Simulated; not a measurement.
# Zn3CdO: from a guess to a relaxed structure, part 2 of 3

Aim: relax a trial structure of Zn3CdO and see where it ends.

DFT PBE, scalar-relativistic, plane waves, PAW. The steps go on from the part before.

## 4. Coarse relaxation

File input.yaml:

```yaml
crystal:
  lattice:
    - [2.76823809, -3.01181585, 0.0]
    - [2.76823809, 3.01181585, 0.0]
    - [0.0, 0.0, 5.19825274]
  atoms:
    - { symbol: Zn, position: [0.0, 0.5, 0.5] }
    - { symbol: Zn, position: [0.5, 0.0, 0.5] }
    - { symbol: Zn, position: [0.5, 0.5, 0.5] }
    - { symbol: Cd, position: [0.0, 0.0, 0.0] }
    - { symbol: O, position: [0.5, 0.5, 0.0] }
basis:
  ecutwfc: 420
kpoints:
  mp_grid: { grid: [4, 4, 4] }
hamiltonian:
  xc: pbe
scf:
  occupations: { method: gaussian, width: 0.1 }
  lower_state_search: "off"
output:
  forces: true
  stress: true
  eigenvalues: true
relax:
  adjacent_minimum: "off"
  f_tol: 0.04
  max_steps: 70
  cell: { stress_tol: 0.4 }
```

Started as:

```bash
dft run input.yaml --threads 1 --pin off --max-ram 2560MiB --backend cpu --events-out ev --progress --plain --runs-dir out
```

Standard output:

```text
Warning: RAYON_NUM_THREADS=1 ignored (pool sized by the plan → 1); use --threads N
Engine: dft, x86_64-unknown-linux-gnu
Pseudopotentials: kind: paw
Pseudopotential: Zn, paw, valence charge 12, recommended cutoff 420 eV (normal), Zn.paw
Pseudopotential: Cd, paw, valence charge 20, recommended cutoff 420 eV (normal), Cd.paw
Pseudopotential: O, paw, valence charge 6, recommended cutoff 420 eV (normal), O.paw
Functional definition: PBE
  parameter kappa = 0.804
  parameter beta = 0.06672455060314922
  exchange = pbe_x(kappa = kappa, mu = beta*pi^2/3)
  correlation = pbe_c(beta = beta)
Crystal: 5 atoms, lattice volume = 86.680 Å³
Basis set: ecut = 420 eV, 1675 PW (Γ), exchange–correlation on 60×60×72 points (8 copies of the dense FFT grid, shifted against one another)
Bands: 38, of which v1, the nominal top of the filled ones, is band 31 counted from 1 (30 counted from 0)
Symmetry: 8 space group operations
Space group: Cmmm (ITA 65), of the structure as read, at distance tolerance 4.4e-5 Å
k-points: 21 of 64
Non-local potential: Zn, projectors of the file, l = 0: 2, l = 1: 2, l = 2: 3, l = 3: 1
Non-local potential: Cd, projectors of the file, l = 0: 3, l = 1: 2, l = 2: 2, l = 3: 1
Non-local potential: O, projectors of the file, l = 0: 2, l = 1: 2, l = 2: 1
PAW form: soft (Blöchl's): semilocal exchange-correlation on the pseudo side does not see the compensation charge
PAW one-centre angular grid: Zn, 590 points (default); XC on 64 Gauss nodes
PAW one-centre angular grid: Cd, 590 points (default); XC on 64 Gauss nodes
PAW one-centre angular grid: O, 110 points (default); XC on 64 Gauss nodes
Initial density: superposition of atomic densities (neutral atoms: chi_scale 0, normalization atom), corrected by the library's trained network
Initial wavefunctions: pseudopotential atomic-orbital guess
Functional: x = pbe(κ = 0.804, μ = 0.2195149727645171), c = pbe(β = 0.06672455060314922)
SCF iter   1: F=—  HF=-18772.791573 eV  |F-HF|=—  |Δ(HF+E_count)|=         —  Δρ=9.16e-3  dr2=1.34e-1  ethr=1.77e-3  ⟨swp⟩=7.0  Hψ=3510  notcnv=0  defer=2
preconditioner: auto → Kerker (q_TF=auto, 2.580 Å⁻¹)  [metal: Δε(μ)=0.022 eV  Ē_g=11.347 eV  σ=0.100 eV  W_gap=0.12  n_scr=28 (ndim 8)  ℏωp=29.3 eV  f_vac=0.000  D(μ)=3.50/eV (n_scr^D=28)]
SCF iter   2: F=—  HF=-18772.779970 eV  |F-HF|=—  |Δ(HF+E_count)|=   1.16e-2  Δρ=4.06e-3  dr2=3.65e-2  ethr=2.15e-4  ⟨swp⟩=1.1  Hψ=969  notcnv=0  defer=3
SCF iter   3: F=—  HF=-18772.774869 eV  |F-HF|=—  |Δ(HF+E_count)|=   5.10e-3  Δρ=1.47e-3  dr2=2.73e-3  ethr=5.89e-5  ⟨swp⟩=1.8  Hψ=813  notcnv=0  defer=3
SCF iter   4: F=—  HF=-18772.774141 eV  |F-HF|=—  |Δ(HF+E_count)|=   7.27e-4  Δρ=8.90e-4  dr2=1.30e-3  ethr=4.41e-6  ⟨swp⟩=2.1  Hψ=1247  notcnv=0  defer=3
SCF iter   5: F=—  HF=-18772.773780 eV  |F-HF|=—  |Δ(HF+E_count)|=   3.61e-4  Δρ=2.79e-4  dr2=1.44e-4  ethr=2.10e-6  ⟨swp⟩=2.1  Hψ=1096  notcnv=0  defer=3
SCF iter   6: F=—  HF=-18772.773757 eV  |F-HF|=—  |Δ(HF+E_count)|=   2.30e-5  Δρ=1.31e-4  dr2=2.58e-5  ethr=2.32e-7  ⟨swp⟩=2.2  Hψ=1328  notcnv=0  defer=4
SCF iter   7: F=—  HF=-18772.773691 eV  |F-HF|=—  |Δ(HF+E_count)|=   6.69e-5  Δρ=1.13e-4  dr2=8.32e-6  ethr=4.15e-8  ⟨swp⟩=2.1  Hψ=1330  notcnv=0  defer=4
SCF iter   8: F=—  HF=-18772.773688 eV  |F-HF|=—  |Δ(HF+E_count)|=   3.02e-6  Δρ=2.52e-5  dr2=8.55e-7  ethr=1.34e-8  ⟨swp⟩=2.1  Hψ=1344  notcnv=0  defer=6
SCF iter   9: F=—  HF=-18772.773688 eV  |F-HF|=—  |Δ(HF+E_count)|=   7.95e-8  Δρ=1.25e-5  dr2=1.74e-7  ethr=1.38e-9  ⟨swp⟩=2.2  Hψ=1346  notcnv=0  defer=6
SCF iter  10: F=-18772.773688 eV  HF=-18772.773688 eV  |F-HF|=5.29e-9  |Δ(HF+E_count)|=   2.18e-8  Δρ=3.74e-6  dr2=1.44e-8  ethr=1.61e-10  ⟨swp⟩=9.6  Hψ=3933  notcnv=0
SCF 1 converged in 10 iterations: F = -18772.773688 eV  dr2 = 1.44e-8
relax step   1: F+E_penalty+E_count = -18772.77368766 eV  Δ(F+E_penalty+E_count) = +0.000e0 eV  max|allowed force component| = 1.010e-29 eV/Å  Δτ_max = 0.0000 Å  P = +16.044 GPa  Ω = 86.680 Å³  (10 SCF iters, dr2 threshold 1.00e-7 eV, accepted)
[... from here on, the SCF cycles and remarks between the steps are left out ...]
relax step   2: F+E_penalty+E_count = -18773.67390315 eV  Δ(F+E_penalty+E_count) = -9.002e-1 eV  max|allowed force component| = 4.007e-29 eV/Å  Δτ_max = 0.0000 Å  P = +7.514 GPa  Ω = 92.466 Å³  energy of the carried Pulay correction = -8.164e-3 eV  (10 SCF iters, dr2 threshold 5.00e-7 eV, accepted)
relax step   3: F+E_penalty+E_count = -18774.30736921 eV  Δ(F+E_penalty+E_count) = -6.335e-1 eV  max|allowed force component| = 2.021e-29 eV/Å  Δτ_max = 0.0000 Å  P = +2.771 GPa  Ω = 94.877 Å³  energy of the carried Pulay correction = -1.102e-2 eV  (9 SCF iters, dr2 threshold 5.00e-7 eV, accepted)
relax step   4: F+E_penalty+E_count = -18774.78677334 eV  Δ(F+E_penalty+E_count) = -4.794e-1 eV  max|allowed force component| = 8.330e-29 eV/Å  Δτ_max = 0.0000 Å  P = +0.598 GPa  Ω = 94.212 Å³  energy of the carried Pulay correction = -9.531e-3 eV  (8 SCF iters, dr2 threshold 5.00e-7 eV, accepted)
relax step   5: F+E_penalty+E_count = -18775.15548242 eV  Δ(F+E_penalty+E_count) = -3.687e-1 eV  max|allowed force component| = 5.049e-29 eV/Å  Δτ_max = 0.0000 Å  P = +0.083 GPa  Ω = 91.927 Å³  energy of the carried Pulay correction = -5.826e-3 eV  (7 SCF iters, dr2 threshold 5.00e-7 eV, accepted)
relax step   6: F+E_penalty+E_count = -18775.46395906 eV  Δ(F+E_penalty+E_count) = -3.085e-1 eV  max|allowed force component| = 1.136e-29 eV/Å  Δτ_max = 0.0000 Å  P = +0.321 GPa  Ω = 89.031 Å³  energy of the carried Pulay correction = -1.176e-3 eV  (9 SCF iters, dr2 threshold 5.00e-7 eV, accepted)
relax step   7: F+E_penalty+E_count = -18775.66761657 eV  Δ(F+E_penalty+E_count) = -2.037e-1 eV  max|allowed force component| = 7.889e-30 eV/Å  Δτ_max = 0.0000 Å  P = +1.351 GPa  Ω = 86.120 Å³  energy of the carried Pulay correction = +3.637e-3 eV  (9 SCF iters, dr2 threshold 5.00e-7 eV, accepted)
relax step   8: F+E_penalty+E_count = -18775.70632314 eV  Δ(F+E_penalty+E_count) = -3.871e-2 eV  max|allowed force component| = 6.942e-30 eV/Å  Δτ_max = 0.0000 Å  P = +1.060 GPa  Ω = 85.114 Å³  energy of the carried Pulay correction = +5.457e-3 eV  (8 SCF iters, dr2 threshold 5.00e-7 eV, accepted)
relax step   9: F+E_penalty+E_count = -18775.70808322 eV  Δ(F+E_penalty+E_count) = -1.760e-3 eV  max|allowed force component| = 1.136e-29 eV/Å  Δτ_max = 0.0000 Å  P = -0.338 GPa  Ω = 86.656 Å³  energy of the carried Pulay correction = +3.072e-3 eV  (7 SCF iters, dr2 threshold 5.00e-7 eV, accepted)
relax step  10: F+E_penalty+E_count = -18775.71165701 eV  Δ(F+E_penalty+E_count) = -3.574e-3 eV  max|allowed force component| = 2.019e-28 eV/Å  Δτ_max = 0.0000 Å  P = +0.100 GPa  Ω = 86.591 Å³  energy of the carried Pulay correction = +3.253e-3 eV  (6 SCF iters, dr2 threshold 5.00e-7 eV, accepted)
relax step  11: F+E_penalty+E_count = -18775.71502030 eV  Δ(F+E_penalty+E_count) = -3.363e-3 eV  max|allowed force component| = 6.942e-30 eV/Å  Δτ_max = 0.0000 Å  P = +0.752 GPa  Ω = 87.142 Å³  energy of the carried Pulay correction = +2.896e-3 eV  (8 SCF iters, dr2 threshold 5.00e-7 eV, accepted)
relax step  12: F+E_penalty+E_count = -18775.71734558 eV  Δ(F+E_penalty+E_count) = -2.325e-3 eV  max|allowed force component| = 1.262e-29 eV/Å  Δτ_max = 0.0000 Å  P = +0.232 GPa  Ω = 87.445 Å³  energy of the carried Pulay correction = +2.304e-3 eV  (7 SCF iters, dr2 threshold 5.00e-7 eV, accepted)
relax step  13: F+E_penalty+E_count = -18776.01584375 eV  Δ(F+E_penalty+E_count) = -2.985e-1 eV  max|allowed force component| = 6.311e-30 eV/Å  Δτ_max = 0.0000 Å  P = +4.193 GPa  Ω = 87.445 Å³  stress off target by 8.98e0 GPa  SCF on the basis re-selected at this cell (its energy is not comparable with the rows above)  (9 SCF iters)
relax step  14: F+E_penalty+E_count = -18776.17073291 eV  Δ(F+E_penalty+E_count) = -1.549e-1 eV  max|allowed force component| = 1.262e-29 eV/Å  Δτ_max = 0.0000 Å  P = +3.879 GPa  Ω = 88.009 Å³  energy of the carried Pulay correction = -9.767e-4 eV  (8 SCF iters, dr2 threshold 5.00e-7 eV, accepted)
relax step  15: F+E_penalty+E_count = -18776.32204143 eV  Δ(F+E_penalty+E_count) = -1.513e-1 eV  max|allowed force component| = 1.262e-29 eV/Å  Δτ_max = 0.0000 Å  P = +2.701 GPa  Ω = 90.488 Å³  energy of the carried Pulay correction = -5.136e-3 eV  (8 SCF iters, dr2 threshold 5.00e-7 eV, accepted)
relax step  16: F+E_penalty+E_count = -18776.42214183 eV  Δ(F+E_penalty+E_count) = -1.001e-1 eV  max|allowed force component| = 7.579e-30 eV/Å  Δτ_max = 0.0000 Å  P = +1.488 GPa  Ω = 93.694 Å³  energy of the carried Pulay correction = -1.163e-2 eV  (8 SCF iters, dr2 threshold 5.00e-7 eV, accepted)
relax step  17: F+E_penalty+E_count = -18776.46218831 eV  Δ(F+E_penalty+E_count) = -4.005e-2 eV  max|allowed force component| = 1.010e-29 eV/Å  Δτ_max = 0.0000 Å  P = +0.583 GPa  Ω = 94.727 Å³  energy of the carried Pulay correction = -1.397e-2 eV  (7 SCF iters, dr2 threshold 5.00e-7 eV, accepted)
relax step  18: F+E_penalty+E_count = -18776.46558825 eV  Δ(F+E_penalty+E_count) = -3.400e-3 eV  max|allowed force component| = 1.199e-29 eV/Å  Δτ_max = 0.0000 Å  P = -0.099 GPa  Ω = 95.039 Å³  energy of the carried Pulay correction = -1.464e-2 eV  (7 SCF iters, dr2 threshold 5.00e-7 eV, accepted)
relax step  19: F+E_penalty+E_count = -18776.54926507 eV  Δ(F+E_penalty+E_count) = -8.368e-2 eV  max|allowed force component| = 1.010e-29 eV/Å  Δτ_max = 0.0000 Å  P = +0.834 GPa  Ω = 95.039 Å³  stress off target by 2.51e0 GPa  SCF on the basis re-selected at this cell (its energy is not comparable with the rows above)  (9 SCF iters)
relax step  20: F+E_penalty+E_count = -18776.57845267 eV  Δ(F+E_penalty+E_count) = -2.919e-2 eV  max|allowed force component| = 2.524e-29 eV/Å  Δτ_max = 0.0000 Å  P = +1.750 GPa  Ω = 93.011 Å³  energy of the carried Pulay correction = +2.288e-3 eV  (8 SCF iters, dr2 threshold 5.00e-7 eV, accepted)
relax step  21: F+E_penalty+E_count = -18776.62396533 eV  Δ(F+E_penalty+E_count) = -4.551e-2 eV  max|allowed force component| = 1.010e-29 eV/Å  Δτ_max = 0.0000 Å  P = -0.352 GPa  Ω = 95.617 Å³  energy of the carried Pulay correction = -5.049e-4 eV  (8 SCF iters, dr2 threshold 5.00e-7 eV, accepted)
relax step  22: F+E_penalty+E_count = -18776.70819414 eV  Δ(F+E_penalty+E_count) = -8.423e-2 eV  max|allowed force component| = 5.995e-30 eV/Å  Δτ_max = 0.0000 Å  P = -0.790 GPa  Ω = 94.308 Å³  energy of the carried Pulay correction = +1.259e-3 eV  (8 SCF iters, dr2 threshold 5.00e-7 eV, accepted)
relax step  23: F+E_penalty+E_count = -18776.80431805 eV  Δ(F+E_penalty+E_count) = -9.612e-2 eV  max|allowed force component| = 4.039e-29 eV/Å  Δτ_max = 0.0000 Å  P = +0.177 GPa  Ω = 91.757 Å³  energy of the carried Pulay correction = +4.183e-3 eV  (9 SCF iters, dr2 threshold 5.00e-7 eV, accepted)
relax step  24: F+E_penalty+E_count = -18776.76684783 eV  Δ(F+E_penalty+E_count) = +3.747e-2 eV  max|allowed force component| = 8.204e-30 eV/Å  Δτ_max = 0.0000 Å  P = +0.080 GPa  Ω = 92.588 Å³  energy of the carried Pulay correction = +3.727e-3 eV  (8 SCF iters, dr2 threshold 5.00e-7 eV, rejected (line search))
relax step  25: F+E_penalty+E_count = -18776.81130145 eV  Δ(F+E_penalty+E_count) = -6.983e-3 eV  max|allowed force component| = 1.988e-28 eV/Å  Δτ_max = 0.0000 Å  P = -0.665 GPa  Ω = 92.971 Å³  energy of the carried Pulay correction = +3.103e-3 eV  (11 SCF iters, accepted)
relax step  26: F+E_penalty+E_count = -18776.81631675 eV  Δ(F+E_penalty+E_count) = -5.015e-3 eV  max|allowed force component| = 7.857e-29 eV/Å  Δτ_max = 0.0000 Å  P = +0.131 GPa  Ω = 91.327 Å³  energy of the carried Pulay correction = +4.979e-3 eV  (8 SCF iters, dr2 threshold 5.00e-7 eV, accepted)
relax step  27: F+E_penalty+E_count = -18776.84256871 eV  Δ(F+E_penalty+E_count) = -2.625e-2 eV  max|allowed force component| = 6.721e-29 eV/Å  Δτ_max = 0.0000 Å  P = +0.559 GPa  Ω = 91.327 Å³  stress off target by 1.16e0 GPa  SCF on the basis re-selected at this cell (its energy is not comparable with the rows above)  (9 SCF iters)
relax step  28: F+E_penalty+E_count = -18776.84821548 eV  Δ(F+E_penalty+E_count) = -5.647e-3 eV  max|allowed force component| = 1.010e-29 eV/Å  Δτ_max = 0.0000 Å  P = +0.136 GPa  Ω = 92.768 Å³  energy of the carried Pulay correction = -2.019e-3 eV  (7 SCF iters, dr2 threshold 5.00e-7 eV, accepted)
relax step  29: F+E_penalty+E_count = -18776.84856518 eV  Δ(F+E_penalty+E_count) = -3.497e-4 eV  max|allowed force component| = 7.573e-30 eV/Å  Δτ_max = 0.0000 Å  P = -0.012 GPa  Ω = 93.563 Å³  energy of the carried Pulay correction = -3.149e-3 eV  (10 SCF iters, accepted)
relax step  30: F+E_penalty+E_count = -18776.85232981 eV  Δ(F+E_penalty+E_count) = -3.765e-3 eV  max|allowed force component| = 1.010e-29 eV/Å  Δτ_max = 0.0000 Å  P = +0.036 GPa  Ω = 93.563 Å³  stress off target by 1.54e-1 GPa  SCF on the basis re-selected at this cell (its energy is not comparable with the rows above)  (6 SCF iters)
basis re-selected at this cell: Δ(F+E_penalty+E_count) = -3.765e-3 eV, ΔP = +0.047 GPa vs the last step (what re-selecting the basis moved, of the pressure what is left beyond the Pulay correction that the steps carried, after the strain that the cell walked since its last selection, with what the two solves' SCF thresholds leave and, on support functions, any second-order correction that the steps lacked; it is no measure of the basis error at this ecutwfc). This SCF's stress stands 1.54e-1 GPa from its target on what of the cell is left free (relax.cell.stress_tol is 4.00e-1 GPa) and its largest allowed force component is 1.01e-29 eV/Å (relax.f_tol is 4.00e-2 eV/Å): within both
SCF converged after 6 iterations
Free energy (F): -18776.852330 eV
Harris-Foulkes:  -18776.852330 eV  (|F-HF|=2.22e-10)
Internal energy: -18776.841716 eV  (E = F + TS)
E sigma→0 (E₀):  -18776.847023 eV
Entropy (-TS):   -0.010614 eV (-2.123 meV/atom)
Fermi energy:    8.550117 eV
--- Per-component energies (eV) ---
  E_band       = -443.403796
  E_kinetic    = 1068.509813
  E_local      = -9125.730284  (includes V_loc(G=0)·N_el)
  E_nonlocal   = 1917.120420
  E_hartree    = 3960.382724
  E_xc         = -659.781769
  E_vxc        = -468.219654  (∫ρ·V_xc dr)
  E_paw        = -9718.291779  (= ΣΔE_a)
  E_vpaw       = -1755.852040  (= ΣTr[D̂ρ^β])
  E_aug_tail   = 0.001292  (compensation charges beyond the density's cutoff)
  E_ewald      = -6219.052132
  E_smearing   = -0.010614  (= −TS)
  E_closure    = -0.000000  (closes the sum)
  Σ components = -18776.852330   (vs F -18776.852330, Δ=0.00e0)
--- Forces (eV/Å), atoms counted from 1 ---
  atom   1  Zn     0.00000000     0.00000000     0.00000000
  atom   2  Zn     0.00000000     0.00000000     0.00000000
  atom   3  Zn     0.00000000     0.00000000     0.00000000
  atom   4  Cd    -0.00000000     0.00000000     0.00000000
  atom   5  O     -0.00000000     0.00000000     0.00000000
  max |Σ_I F_I| component: 1.26e-29 eV/Å
--- Stress (GPa, compression-positive) ---
        0.008327       0.000000       0.000000
        0.000000       0.153867       0.000000
        0.000000       0.000000      -0.055599
  P = ⅓ Tr σ = 0.0355 GPa (0.355 kbar)
--- Band table (eV; the first three rows and the last of 21) ---
  k-point 0: bands = ["-94.0529", "-55.1493", "-55.1318", "-55.0664", "-10.3995", "-0.1723", "-0.0219", "-0.0095", "0.0077", "0.0205", "0.3441", "0.7163", "0.9439", "0.9748", "1.0004", "1.2364", "1.2953", "1.3690", "1.4582", "1.4750", "1.4906", "1.5244", "1.6996", "1.7164", "1.9088", "2.8064", "3.2539", "3.7677", "4.2840", "7.7910", "7.9580", "9.2341", "9.4400", "10.5533", "11.0005", "12.2801", "16.1660", "17.4090"]
[... 3 lines left out ...]
--- Relaxed structure (26 steps of the walk, 25 accepted, 4 SCFs on fresh bases) ---
  F+E_penalty+E_count = -18776.85232981 eV   max|allowed force component| = 1.010e-29 eV/Å   (the final SCF, on the basis selected at the relaxed cell)
  cell:  # Å, volume = 93.5627 Å³
    - [2.482125793541349, -5.034943158114096, 0.0]
    - [2.482125793541349, 5.034943158114096, 0.0]
    - [0.0, 0.0, 3.7432986679553975]
  atoms:
    - { symbol: Zn, position: [0.0, 0.5, 0.49999999999999994] }
    - { symbol: Zn, position: [0.5, 0.0, 0.49999999999999994] }
    - { symbol: Zn, position: [0.5, 0.5, 0.49999999999999994] }
    - { symbol: Cd, position: [-1.1056940495713227e-34, -8.619006611748729e-35, 0.0] }
    - { symbol: O, position: [0.5, 0.5, 0.0] }
```

It took 2.6 min on 1 thread of Intel Xeon at 2.70GHz, shared host; peak memory 0.44 GiB.

Relaxation path:

```
step  E - E(step 1) (eV/cell)  largest force component (eV/Å)  pressure (GPa)  volume (Å³)
   1                   0.0000                          0.0000           16.04        86.68
   2                  -0.9002                          0.0000            7.51        92.47
   3                  -1.5337                          0.0000            2.77        94.88
   4                  -2.0131                          0.0000            0.60        94.21
   5                  -2.3818                          0.0000            0.08        91.93
   6                  -2.6903                          0.0000            0.32        89.03
   7                  -2.8939                          0.0000            1.35        86.12
   8                  -2.9326                          0.0000            1.06        85.11
   9                  -2.9344                          0.0000           -0.34        86.66
  10                  -2.9380                          0.0000            0.10        86.59
  11                  -2.9413                          0.0000            0.75        87.14
  12                  -2.9437                          0.0000            0.23        87.45
  13                  -3.2422                          0.0000            4.19        87.45
  14                  -3.3970                          0.0000            3.88        88.01
  15                  -3.5484                          0.0000            2.70        90.49
  16                  -3.6485                          0.0000            1.49        93.69
  17                  -3.6885                          0.0000            0.58        94.73
  18                  -3.6919                          0.0000           -0.10        95.04
  19                  -3.7756                          0.0000            0.83        95.04
  20                  -3.8048                          0.0000            1.75        93.01
  21                  -3.8503                          0.0000           -0.35        95.62
  22                  -3.9345                          0.0000           -0.79        94.31
  23                  -4.0306                          0.0000            0.18        91.76
  24                  -3.9932                          0.0000            0.08        92.59
  25                  -4.0376                          0.0000           -0.67        92.97
  26                  -4.0426                          0.0000            0.13        91.33
  27                  -4.0689                          0.0000            0.56        91.33
  28                  -4.0745                          0.0000            0.14        92.77
  29                  -4.0749                          0.0000           -0.01        93.56
  30                  -4.0786                          0.0000            0.04        93.56
```

Step 1 is the start. Steps 13, 19, 27, 30 each repeat the geometry before them on a plane-wave basis chosen anew, so the energy can jump there without any move. Step 24 was tried and not accepted.

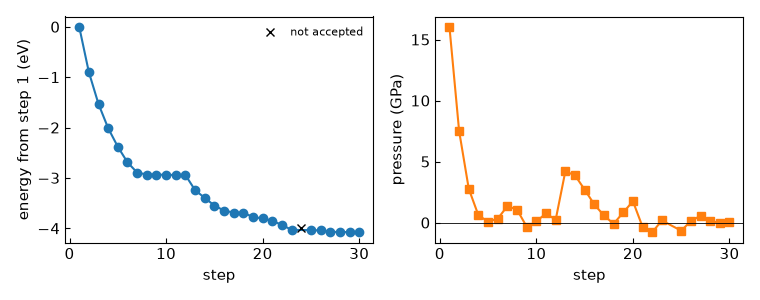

Energy and pressure along the relaxation.

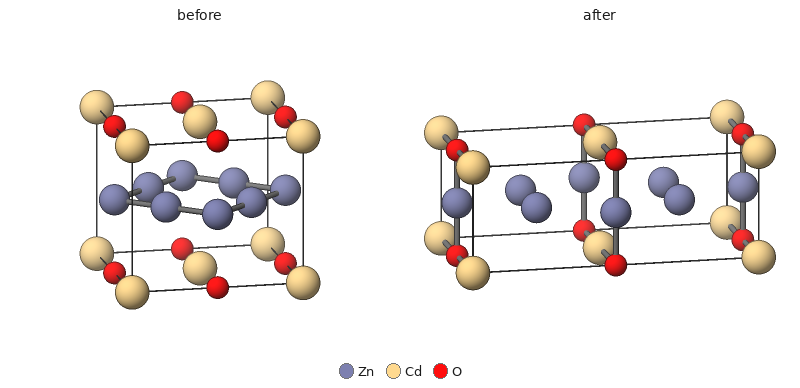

Before and after, at one scale.

Lengths and angles in the start's conventional setting:

|  | before | after | change |
| --- | --- | --- | --- |
| a (Å) | 5.536 | 4.964 | -10.3 % |
| b (Å) | 6.024 | 10.070 | +67.2 % |
| c (Å) | 5.198 | 3.743 | -28.0 % |
| volume (Å³/atom) | 17.34 | 18.71 | +7.9 % |
| shortest distance (Å) | 2.045 | 1.872 | -8.5 % |
| space group (0.01 Å) | Cmmm | Cmmm | same |

Forces and stress were held to the start's 8 operations: a distortion of lower symmetry was not tested.

## 5. Spin check on a coarse mesh

File input.yaml:

```yaml
crystal:
  lattice:
    - [2.4821257935, -5.0349431581, 0.0]
    - [2.4821257935, 5.0349431581, 0.0]
    - [0.0, 0.0, 3.743298668]
  atoms:
    - { symbol: Zn, position: [0.0, 0.5, 0.5] }
    - { symbol: Zn, position: [0.5, 0.0, 0.5] }
    - { symbol: Zn, position: [0.5, 0.5, 0.5] }
    - { symbol: Cd, position: [0.0, 0.0, 0.0] }
    - { symbol: O, position: [0.5, 0.5, 0.0], spin: 1.0 }
basis:
  ecutwfc: 420
kpoints:
  mp_grid: { grid: [4, 4, 4] }
hamiltonian:
  xc: pbe
scf:
  occupations: { method: gaussian, width: 0.1 }
  lower_state_search: "off"
output:
  forces: true
  stress: true
  eigenvalues: true
  populations: true
magnetization:
  spin_polarized: true
```

Started as:

```bash
dft run input.yaml --threads 1 --pin off --max-ram 2560MiB --backend cpu --events-out ev --progress --plain --runs-dir out
```

Standard output, shortened:

```text
[...]
SCF converged after 18 iterations
Magnetization: -0.0000 μB (31.0000 up, 31.0000 down)
Absolute magnetization: 0.0000 μB (∫|ρ↑−ρ↓|, with the PAW one-centre terms)
Spin contamination: 0.0000 ħ² per cell (⟨S²⟩ above its minimum at these occupations)
[...]
        0.000000       0.153910       0.000000
        0.000000       0.000000      -0.055664
  P = ⅓ Tr σ = 0.0355 GPa (0.355 kbar)
--- Band table (eV; the first three rows and the last of 42) ---
[...]
--- Löwdin populations: 5 sites ---
  site symbol       q [e]    m [muB]
     0     Zn     11.5314     0.0000
     1     Zn     11.5314     0.0000
     2     Zn     10.9252     0.0000
     3     Cd     19.4017    -0.0000
     4      O      7.1897    -0.0000
  spilling = 0.022912 (of n_electrons = 62.000000)
```

It took 17 s on 1 thread of Intel Xeon at 2.70GHz, shared host; peak memory 0.46 GiB.

By site:

```csv
atom,Löwdin electrons
Zn1,11.53
Zn2,11.53
Zn3,10.93
Cd4,19.40
O5,7.19
```

The Löwdin counts miss 1.42 of the 62 electrons, which the atomic orbitals do not span, so they are no charges.

The same cell is solved with trial moments on O. The largest site moment that stays is 0.00 μB and the cell's total 0.00 μB. The workflow keeps spin only above 0.25 μB on a site, so the next run goes without spin.

(Continued in part 3 of 3.)
